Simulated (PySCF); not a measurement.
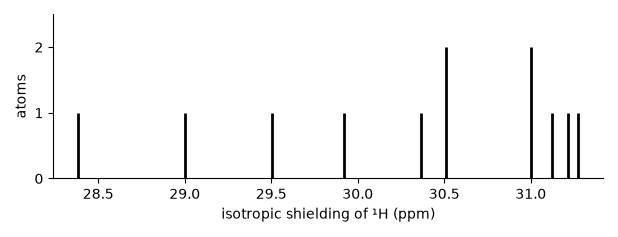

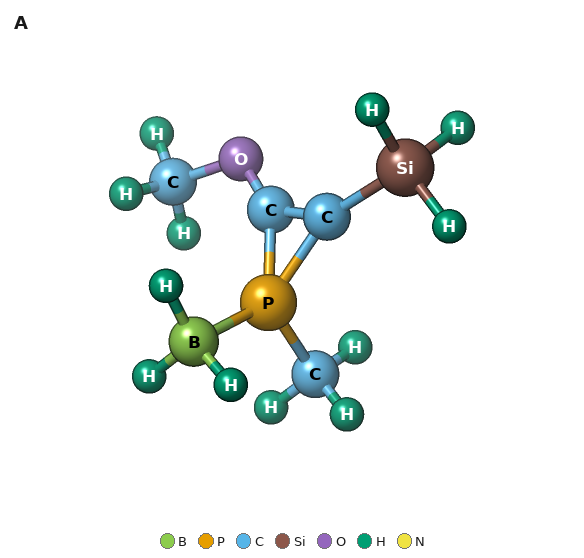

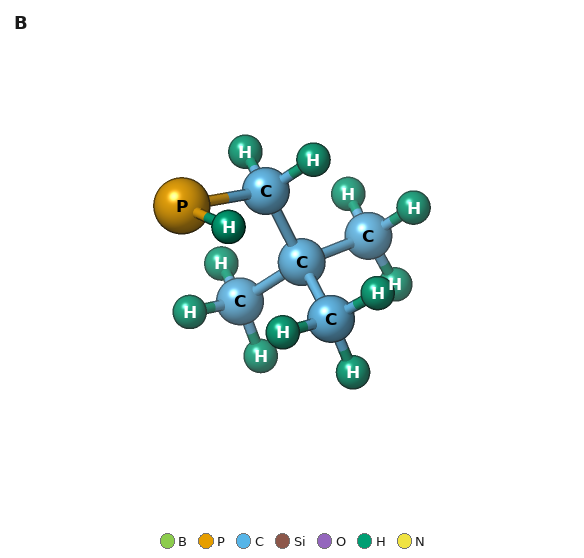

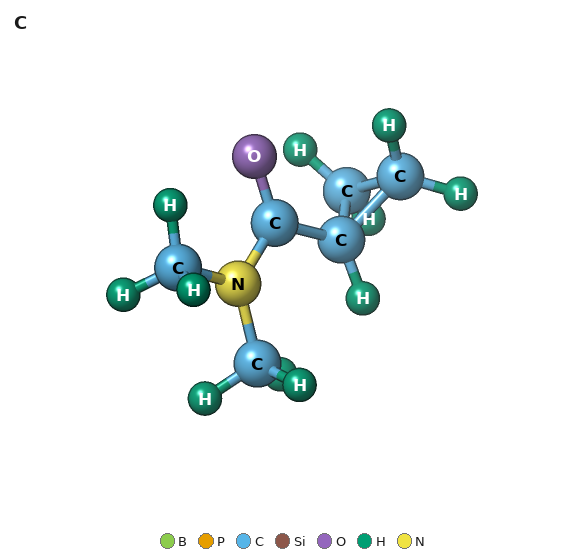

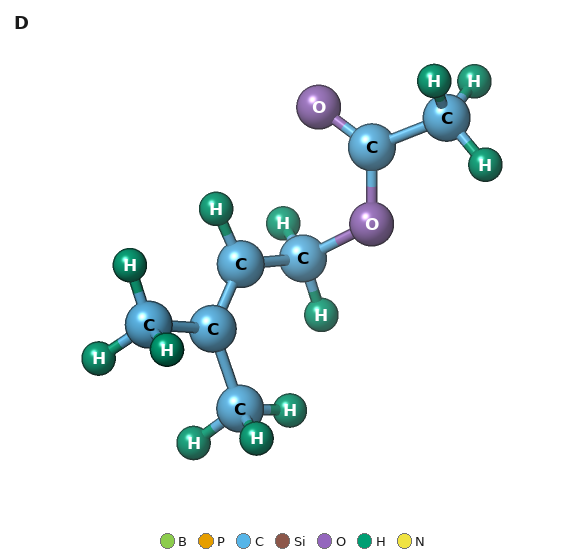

The sticks are computed shieldings of one of the molecules, for one fixed geometry (PBE0-D3(BJ)/def2-SVP) with near-equal lines merged to their mean. Low shielding means a high chemical shift. Method: GIAO PBE0/pcSseg-1 NMR shielding, non-relativistic, IEF-PCM acetone (PySCF 2.14.0).

**Match the spectrum to a structure.**

B, `CC(C)(C)C[PH-]`. Its 12 H atoms give lines at 28.38, 29.00, 29.51, 29.92, 30.36, 30.51 (2 atoms), 31.00 (2 atoms), 31.12, 31.21, 31.27 ppm.

Run times: 4 timed runs behind this (PBE0/pcSseg-1 NMR shielding; inputs of 18 to 21 atoms) needed 17 to 44 s of wall time each, on one thread of various AMD EPYC and Intel Xeon processors. The hosts were shared with other jobs, which can slow a run.
